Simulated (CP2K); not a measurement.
# GaPH4 (SMILES [PH2][GaH2]): PM6

Aim: the energy change on altering one bond length of GaPH4 at PM6, from 2 runs. 

Program for the calculation: CP2K 2026.2.

2 further runs of the same task are left out: 1 that didn't finish, 1 set aside as unsound or not needed.

## (1) The molecule

GaPH4: 6 atoms, total charge 0, spin state singlet. SMILES: `[PH2][GaH2]`. The shape comes from GFN2-xTB, which is rough for such elements, and wasn't checked as a minimum.

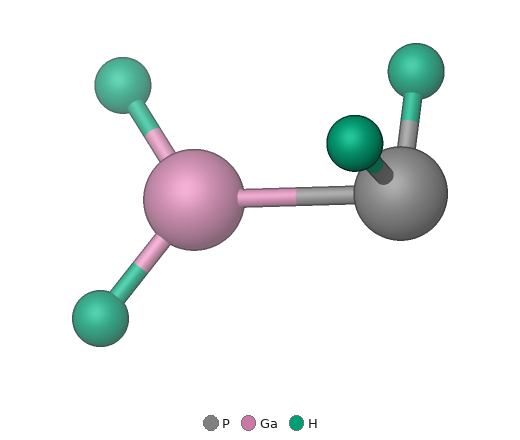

The structure, seen from a chosen angle (phosphorus grey, gallium pink, hydrogen teal).

## (2) Energy and gradient at PM6

File gas.inp:

```
&global
    project gas
    run_type ENERGY_FORCE
    print_level MEDIUM
&end global

&force_eval
    method QUICKSTEP
    &dft
        &qs
            method PM6
            eps_default 1.0E-10
            &se
                &coulomb
                    cutoff [angstrom] 50
                    rc_range [angstrom] 0
                &end coulomb
                &exchange
                    cutoff [angstrom] 50
                    rc_range [angstrom] 0
                &end exchange
            &end se
        &end qs
        &poisson
            periodic NONE
            poisson_solver ANALYTIC
        &end poisson
        &scf
            scf_guess ATOMIC
            eps_scf 1.0E-06
            max_scf 150
            added_mos 8
            &diagonalization
                algorithm STANDARD
            &end diagonalization
            &mixing
                method DIRECT_P_MIXING
                alpha 0.4
            &end mixing
        &end scf
        &print
            &moments
                periodic F
                reference COM
                max_moment 1
            &end moments
            &mo ON
                energies T
                occupation_numbers T
                ndigits 6
                &each
                    qs_scf 0
                &end each
                add_last NUMERIC
            &end mo
            &hirshfeld OFF
            &end hirshfeld
        &end print
    &end dft
    &subsys
        &cell
            abc 17.4 19.7 18.3
            periodic NONE
        &end cell
        &coord
            P     -0.669110    -1.333910     0.250930
            Ga    -0.065680     0.909150     0.060020
            H      0.593750    -1.624770     0.792310
            H     -0.203860    -1.564710    -1.052890
            H      0.702380     1.562830    -1.180390
            H     -0.357480     2.051420     1.130020
        &end coord
        &topology
            &center_coordinates
            &end center_coordinates
        &end topology
    &end subsys
    &print
        &forces ON
        &end forces
    &end print
&end force_eval
```

On the command line:

```console
OMP_NUM_THREADS=1 cp2k.psmp -i gas.inp > gas.out 2>&1
```

Standard output:

```text
CP2K| version string:                                       CP2K version 2026.2
[...]
 GLOBAL| Method name                                                        CP2K
[...]
 GLOBAL| Run type                                                   ENERGY_FORCE
[...]
                             - Atoms:                                          6
[...]
                             - Spherical basis functions:                     17
[...]
 Number of electrons:                                                         12
[...]
     1 P_Mix/Diag. 0.40E+00    0.0     0.86163085        -6.6336046447 -6.63E+00
[...]
    15 DIIS/Diag.  0.28E-06    0.0     0.00000066        -9.5965092638 -2.88E-11
  *** SCF run converged in    15 steps ***
  Core-core repulsion energy [eV]:                            308.85383247687736
  Core Hamiltonian energy [eV]:                              -389.87353998009348
  Two-electron integral energy [eV]:                         -360.22917951491803
  Electronic energy [eV]:                                    -569.98812973755253
  Total energy [eV]:                                         -261.13429726067511
  Atomic reference energy [eV]:                               256.99284581058259
  Heat of formation [kcal/mol]:                               -95.50414682512262
[...]
 SE_DIPOLE| Moment [Debye]         -1.69342739      -0.18898977       0.65031652
 SE_DIPOLE| Derivative [a.u.]       0.00000000       0.00000000       0.00000000
 ENERGY| Total FORCE_EVAL ( QS ) energy [hartree]             -9.596509263815886
 FORCES| Atomic forces [hartree/bohr]
 FORCES|   Atom     x               y               z               |f|
 FORCES|      1  3.25254982E-02  2.26200495E-01 -1.17608551E-02   2.28829390E-01
 FORCES|      2 -4.66403304E-02 -1.39034562E-01  1.74178091E-02   1.47679754E-01
 FORCES|      3  2.84996744E-02 -1.55878013E-02  2.65352085E-02   4.19443474E-02
 FORCES|      4 -2.38324716E-04 -1.98016176E-02 -3.81745742E-02   4.30053365E-02
 FORCES|      5 -1.71952301E-02 -2.20876781E-02  2.24667667E-02   3.58928553E-02
 FORCES|      6  3.04871258E-03 -2.96888361E-02 -1.64843550E-02   3.40948031E-02
 FORCES| Sum     1.38777878E-17  1.94289029E-16 -9.71445147E-17
 FORCES| Total atomic force                                       2.17664597E-16
[...]
```

It took 0.26 s on 1 thread of Arm Neoverse V1, shared host.

## (3) The distorted shape

File mol.inp:

```
&GLOBAL
  PROJECT mol
  RUN_TYPE ENERGY_FORCE
  PRINT_LEVEL MEDIUM
&END GLOBAL

&FORCE_EVAL
  METHOD Quickstep
  &DFT
    &QS
      METHOD PM6
      EPS_DEFAULT 1.0E-10
      &SE
        &COULOMB
          CUTOFF [angstrom] 50
          RC_RANGE [angstrom] 0
        &END COULOMB
        &EXCHANGE
          CUTOFF [angstrom] 50
          RC_RANGE [angstrom] 0
        &END EXCHANGE
      &END SE
    &END QS
    &POISSON
      PERIODIC NONE
      POISSON_SOLVER ANALYTIC
    &END POISSON
    &SCF
      SCF_GUESS ATOMIC
      EPS_SCF 1.0E-06
      MAX_SCF 150
      ADDED_MOS 8
      &DIAGONALIZATION
        ALGORITHM STANDARD
      &END DIAGONALIZATION
      &MIXING
        METHOD DIRECT_P_MIXING
        ALPHA 0.4
      &END MIXING
    &END SCF
    &PRINT
      &MOMENTS
        PERIODIC F
        REFERENCE COM
        MAX_MOMENT 1
      &END MOMENTS
      &MO ON
        ENERGIES T
        OCCUPATION_NUMBERS T
        NDIGITS 6
        &EACH
          QS_SCF 0
        &END EACH
        ADD_LAST NUMERIC
      &END MO
      &HIRSHFELD OFF
      &END HIRSHFELD
    &END PRINT
  &END DFT
  &SUBSYS
    &CELL
      ABC 17.4 19.8 19
      PERIODIC NONE
    &END CELL
    &COORD
      P     -0.948253    -1.195433     1.033203
      Ga    -0.344823     1.047627     0.842293
      H      0.314607    -1.486293     1.574583
      H     -0.203860    -1.564710    -1.052890
      H      0.423237     1.701307    -0.398117
      H     -0.636623     2.189897     1.912293
    &END COORD
    &TOPOLOGY
      &CENTER_COORDINATES
      &END CENTER_COORDINATES
    &END TOPOLOGY
  &END SUBSYS
  &PRINT
    &FORCES ON
    &END FORCES
  &END PRINT
&END FORCE_EVAL
```

On the command line:

```console
OMP_NUM_THREADS=1 cp2k.psmp -i mol.inp > mol.out 2>&1
```

Standard output:

```text
CP2K| version string:                                       CP2K version 2026.2
[...]
 GLOBAL| Method name                                                        CP2K
[...]
 GLOBAL| Run type                                                   ENERGY_FORCE
[...]
                             - Atoms:                                          6
[...]
                             - Spherical basis functions:                     17
[...]
 Number of electrons:                                                         12
[...]
     1 P_Mix/Diag. 0.40E+00    0.0     0.77936287        -6.8402530674 -6.84E+00
[...]
    16 DIIS/Diag.  0.16E-06    0.0     0.00000035        -9.4866164258 -2.72E-12
  *** SCF run converged in    16 steps ***
  Core-core repulsion energy [eV]:                            289.57922722816340
  Core Hamiltonian energy [eV]:                              -384.31335952013200
  Two-electron integral energy [eV]:                         -326.81965754188474
  Electronic energy [eV]:                                    -547.72318829107439
  Total energy [eV]:                                         -258.14396106291093
  Atomic reference energy [eV]:                               256.99284581058259
  Heat of formation [kcal/mol]:                               -26.54535043952996
[...]
 SE_DIPOLE| Moment [Debye]         -1.83283425      -0.12954981       0.76122834
 SE_DIPOLE| Derivative [a.u.]       0.00000000       0.00000000       0.00000000
 ENERGY| Total FORCE_EVAL ( QS ) energy [hartree]             -9.486616425820634
 FORCES| Atomic forces [hartree/bohr]
 FORCES|   Atom     x               y               z               |f|
 FORCES|      1  6.47220427E-02  2.07521373E-01 -1.18771232E-01   2.47710857E-01
 FORCES|      2 -4.72206550E-02 -1.51445508E-01  1.21774286E-02   1.59103180E-01
 FORCES|      3  2.85747491E-02 -1.64728163E-02  1.77643661E-02   3.74625502E-02
 FORCES|      4 -3.18624791E-02  1.13289965E-02  8.27327397E-02   8.93771221E-02
 FORCES|      5 -1.68462090E-02 -2.14391704E-02  2.27498323E-02   3.55103880E-02
 FORCES|      6  2.63255123E-03 -2.94928743E-02 -1.66531343E-02   3.39718537E-02
 FORCES| Sum    -1.31838984E-16 -2.08166817E-16 -1.38777878E-17
 FORCES| Total atomic force                                       2.46794519E-16
[...]
```

It took 0.26 s on 1 thread of Arm Neoverse V1, shared host.

## (4) What came out

Level: PM6.

| quantity | value |
| --- | --- |
| first shape: total energy | -9.59651 Eh |
| first shape: dipole moment | 1.82 D |
| first shape: HOMO energy | -10.14 eV |
| first shape: LUMO energy | -0.97 eV |
| first shape: HOMO–LUMO gap | 9.17 eV |
| first shape: heat of formation at this unrelaxed shape | -95.5 kcal/mol |
| first shape: largest force on an atom | 11.767 eV/Å |
| distorted shape: total energy | -9.48662 Eh |
| distorted shape: dipole moment | 1.99 D |
| distorted shape: HOMO energy | -9.12 eV |
| distorted shape: LUMO energy | -0.91 eV |
| distorted shape: HOMO–LUMO gap | 8.21 eV |
| distorted shape: heat of formation at this unrelaxed shape | -26.5 kcal/mol |
| distorted shape: largest force on an atom | 12.738 eV/Å |
| energy change with the P1–H4 bond stretched from 1.403 to 2.246 Å | 2.990 eV |

**Reading.** One bond (distorted shape) is far stretched, which a spin-restricted single reference describes badly. With the P1–H4 bond stretched from 1.403 to 2.246 Å the energy rises by 2.99 eV (289 kJ/mol). The first shape isn't relaxed at this level, so the change isn't measured from a minimum. A restricted reference can't describe the breaking bond well at this length. The largest force (first shape) is 11.77 eV/Å: too large for a shape near rest, so the state or the gradient is in doubt.
